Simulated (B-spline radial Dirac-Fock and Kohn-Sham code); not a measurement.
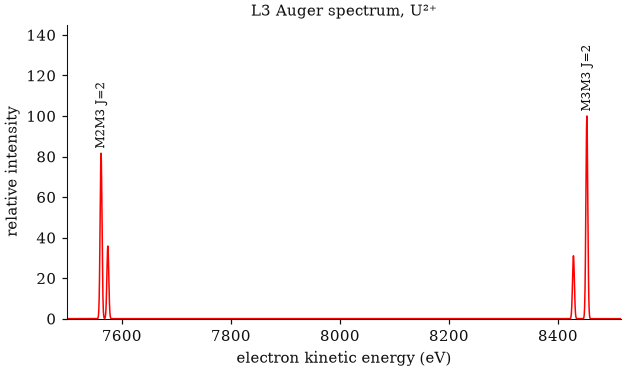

The Auger multiplet of an L3 hole with both final holes in M23, lines labelled by the leading pair of holes and J, broadened by 4.0 eV full width. Kinetic energies count from the vacuum level; very weak lines are left out. Lines are named by their largest jj component, which in light atoms can differ from the customary names. Species: U²⁺ in the configuration [Rn] 5f4. Method: Dirac–Fock ΔSCF energies in intermediate coupling of the two holes, Coulomb rates, valence shells as spectators (computed with a B-spline radial code).

Question: How wide is the L3 level from this decay?

Answer: 0.511 eV from this multiplet.
